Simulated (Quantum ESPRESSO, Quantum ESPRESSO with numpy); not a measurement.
# KMgBr3 (invented, perovskite type): polar coupling, polarons and model mobilities, part 2 of 2

Wanted: Fröhlich constants, polaron energies and a first estimate of mobilities in KMgBr3 (invented, perovskite type). The cell was relaxed beforehand at this level; its volume lies 0.3 % under that of the starting entry.

Quantum ESPRESSO 7.5; DFT PBE, scalar-relativistic, plane waves, GBRV ultrasoft pseudopotentials.

So far, mean eps_0 (ions relaxed, fixed cell): step 6 (dynmat.x) 33.5.

### Step 7. Zone-centre modes with the field of longitudinal waves

dynmat.in

```
&INPUT
  fildyn = 'g.dyn'
  asr    = 'simple'
  fileig = 'dynmat.eig'
  q(1)   = 1.0
  q(2)   = 0.0
  q(3)   = 0.0
/
```

Command:

```sh
$ dynmat.x -in dynmat.in > dynmat.out
```

What it wrote:

```text
[banner, memory and clock lines left out]
Program DYNMAT v.7.5

     Reading Dynamical Matrix from file g.dyn
     ...Force constants read
     ...epsilon and Z* read

     Polarizability (A^3 units)
     multiply by 0.579227 for Clausius-Mossotti correction
        26.619943    0.000000    0.000000
         0.000000   26.619943    0.000000
         0.000000    0.000000   26.619943

     IR activities are in (D/A)^2/amu units

# mode   [cm-1]    [THz]      IR
    1     -0.00   -0.0000    0.0000
    2      0.00    0.0000    0.0000
    3      0.00    0.0000    0.0000
[...]
freq (    6) =       1.321054 [THz] =      44.065604 [cm-1]
[...]
freq (    7) =       1.321054 [THz] =      44.065604 [cm-1]
[...]
freq (    8) =       1.321054 [THz] =      44.065604 [cm-1]
[...]
freq (   14) =       5.639053 [THz] =     188.098560 [cm-1]
[...]
freq (   15) =       7.744765 [THz] =     258.337539 [cm-1]
[...]
(  0.021844   0.000000     0.000000   0.000000    -0.000000   0.000000   )
 (  0.317149   0.000000    -0.000000   0.000000     0.000000   0.000000   )
 **************************************************************************
```

It took 0.77 s on 1 thread of Intel Xeon Platinum 8488C (Sapphire Rapids), shared host; peak memory 0.14 GiB.

### Step 8. Models fed with these numbers

The masses and dielectric data now enter closed formulas: Feynman's polaron for polar coupling.

This step: DFT PBE, scalar-relativistic, plane waves, GBRV ultrasoft pseudopotentials (Quantum ESPRESSO with numpy post-processing).

This step gave:

| Property | Result |
| --- | --- |
| electron hydrogenic level | 3.27 meV, effective-mass donor or acceptor, conductivity mass and static constant |
| electron bohr radius | 65.7 Å |
| hole hydrogenic level | 18.7 meV, effective-mass donor or acceptor, conductivity mass and static constant |
| hole bohr radius | 11.5 Å |
| Wannier exciton binding | 310, 2.78 meV, with eps_inf and with eps_static |

Isotropic Froehlich model, one effective LO mode; binding, v, w, mass and radius near 0 K, while the mobility takes v and w at 300 K. Polarons, by row:

```csv
carrier,Froehlich alpha,alpha hw (meV),Feynman binding energy (meV),v,w,model mass v²/w² (band masses),radius (Å),Hellwarth mobility at 300 K (cm²/Vs)
electron,3.45,86.4,91.5,3.48,2.42,2.07,30.6,20.7
hole,11.3,284,417,16.6,1.14,210,3.08,0.131
```

Polar modes alone. The electron mobility, Hellwarth polaron by temperature:

```csv
temperature (K),"electron mobility, Hellwarth polaron (cm²/Vs)"
100,78.2
150,38.4
200,27.8
300,20.7
400,17.9
500,16.3
700,14.3
```

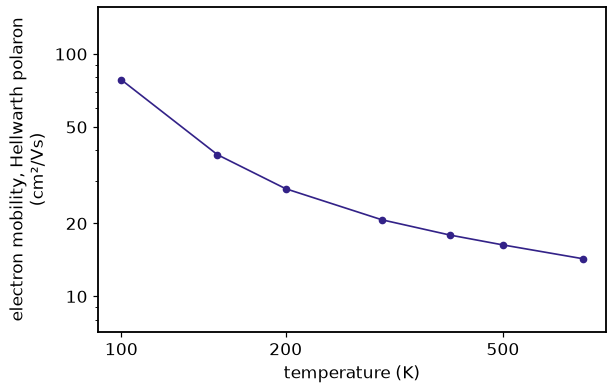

Electron mobility, Hellwarth polaron against temperature.

Polar modes alone. The hole mobility, Hellwarth polaron by temperature:

| temperature (K) | hole mobility, Hellwarth polaron (cm²/Vs) |
| --- | --- |
| 100 | 3.05 |
| 150 | 0.622 |
| 200 | 0.257 |
| 300 | 0.131 |
| 400 | 0.12 |
| 500 | 0.13 |
| 700 | 0.159 |

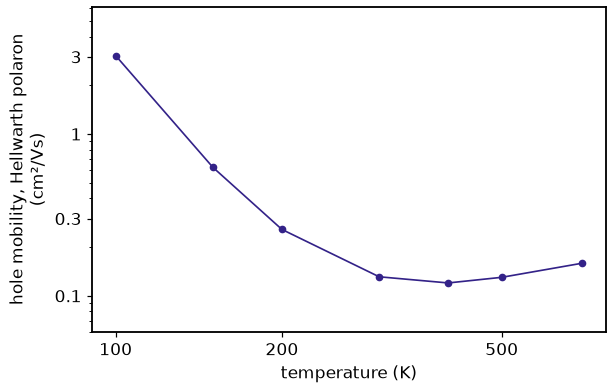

Hole mobility, Hellwarth polaron, plotted against temperature.

Formulas: α = (e²/4πε₀ħ)(1/ε∞ − 1/ε₀)√(m/2ħω) with the density-of-states mass of one valley; Feynman's variational v and w at temperature (Ōsaka), with Hellwarth's mobility on the conductivity mass; acoustic rate ∝ D² kT g(E)/C; Brooks–Herring impurities; elastic rates added at each energy, and the polar term solved with its in-scattering on Rode's ladder of energies E ± ħω; hydrogenic level 13.6 eV · m/ε₀² on the conductivity mass.

The models took:

| Quantity | Value |
| --- | --- |
| masses from | DFT PBE, scalar-relativistic, plane waves, GBRV ultrasoft pseudopotentials  |
| coupling from | DFT PBE, scalar-relativistic, plane waves, GBRV ultrasoft pseudopotentials  |
| ε∞ | 3.179  |
| ε static | 33.52  |
| LO energy | 25.06 meV, effective (Hellwarth-Biaggio B) |
| longitudinal modulus | 44.4 GPa |
| potential reference | deepest semicore band  |
| electron DOS mass | 0.27 m_e, one valley and band |
| electron conductivity mass | 0.27 m_e |
| electron valleys or bands | 1  |
| hole DOS mass | 2.92 m_e, one valley and band |
| hole conductivity mass | 1.55 m_e |
| hole valleys or bands | 3  |

### Step 9. Results

* electron polaron: α = 3.45, binding 91.5 meV, Hellwarth mobility (polar modes) 20.7 cm²/Vs at 300 K
* hole polaron: α = 11.3, binding 417 meV, Hellwarth mobility (polar modes) 0.131 cm²/Vs at 300 K
* electron hydrogenic level: 3.27 meV, effective-mass donor or acceptor, conductivity mass and static constant
* electron bohr radius: 65.7 Å
* hole hydrogenic level: 18.7 meV, effective-mass donor or acceptor, conductivity mass and static constant
* hole bohr radius: 11.5 Å
* Wannier exciton binding: 310, 2.78 meV, with eps_inf and with eps_static

In words: The electron couples with intermediate strength. The hole couples strongly (α over 6): the continuum model fails near the lattice spacing, and a small polaron is likely. No relaxation-time mobility is given for the electron: its polar coupling is too strong for a scattering picture. No relaxation-time mobility is given for the hole: its polar coupling is too strong for a scattering picture. The continuum model cannot tell whether a carrier traps itself on a few atoms, as holes do in many halides and oxides. The polaron radius of the hole lies under the size of the cell, where the continuum picture fails. These are closed-form models on parabolic, isotropic bands, good for trends. They leave out intervalley, optical deformation and piezoelectric scattering, so where polar coupling is weak the mobilities can be several times too high, for holes up to ten times. Semilocal functionals usually give gaps that are too small, and light masses that are too light along with them. Spin–orbit coupling is left out, which can shift and split bands of the heavier elements. The structure was built on a prototype and is not known to exist; its stability against other structures was not tested.

[Launcher and loader lines and one remark on files are left out of these logs.]

[Logs are printed without paths, hosts, clocks, repeated set-up lines and the standing remarks that a program may print on its own settings, such as how far it seeks lower states.]

[Hosts, paths, dates, database ids (printed as entryN), source tags and the programs' standing remarks are cut or masked in the printed files.]
